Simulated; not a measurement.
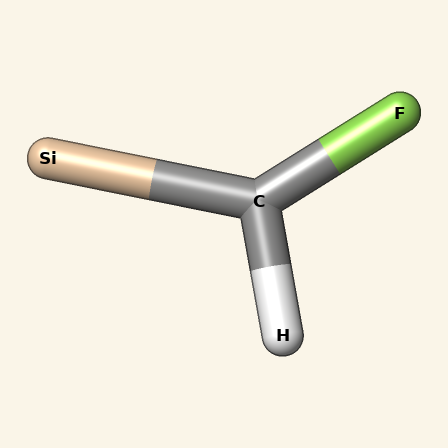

Rendered structure (stick style).

Computed geometry: PBE0-D4/def2-TZVP optimisation. No frequency run is at hand to confirm it as a minimum.

### Give the formula.

CHFSi, 4 atoms: 1 carbon, 1 hydrogen, 1 fluorine and 1 silicon.

### Count the bonded pairs by element.

1 C–Si, 1 C–F, 1 C–H. Sticks follow a distance rule.

Run time: the PBE0-D4/def2-TZVP run behind this (4 atoms in its input) took 16 s on 2 threads of Arm Neoverse V1. The host was shared with other jobs. The program was a development build.
